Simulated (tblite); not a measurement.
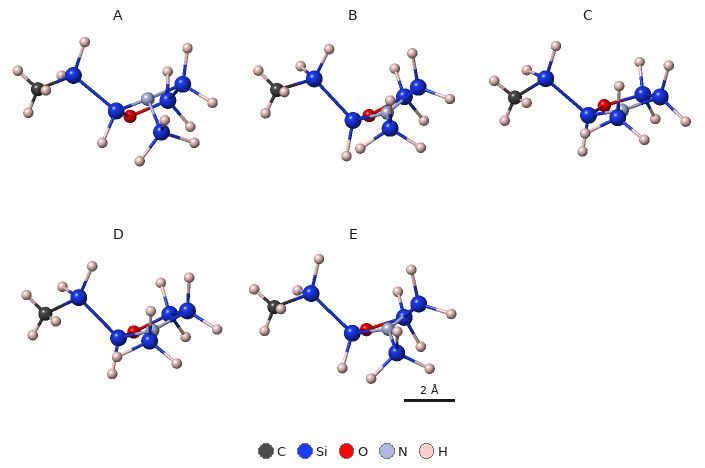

5 geometries from one relaxation of CH13NOSi5, in shuffled order. A ball-and-stick model, seen from a free direction.

All numbers below come from tblite 0.8.0, GFN2-xTB geometry optimisation, gas phase. 

Q: Put them in the order of the run, from the start to the converged end.

A: A, E, B, D, C. They are steps 0, 26, 58, 87, 163, at +1.285 eV, +0.226 eV, +0.098 eV, +0.034 eV relative to the last. The largest moves after the best rigid fit, 1.57 Å, are those of H atoms. Largest moves by element: H 1.57 Å, Si 0.83 Å, N 0.63 Å, O 0.54 Å, C 0.49 Å. Near-neighbour distances that change, for instance: Si–Si 2.233 → 2.294 Å, N–Si 1.788 → 1.735 Å, O–Si 1.667 → 1.636 Å, C–Si 1.871 → 1.902 Å. Bond angles that change, for instance: Si–Si–H 106.0° → 121.4°, Si–N–Si 107.3° → 120.9°, Si–O–Si 113.7° → 126.1°. Over 163 geometry steps the energy falls by 1.285 eV. Cost: 2.3 s on 1 thread of Arm Neoverse V1, on a shared host.
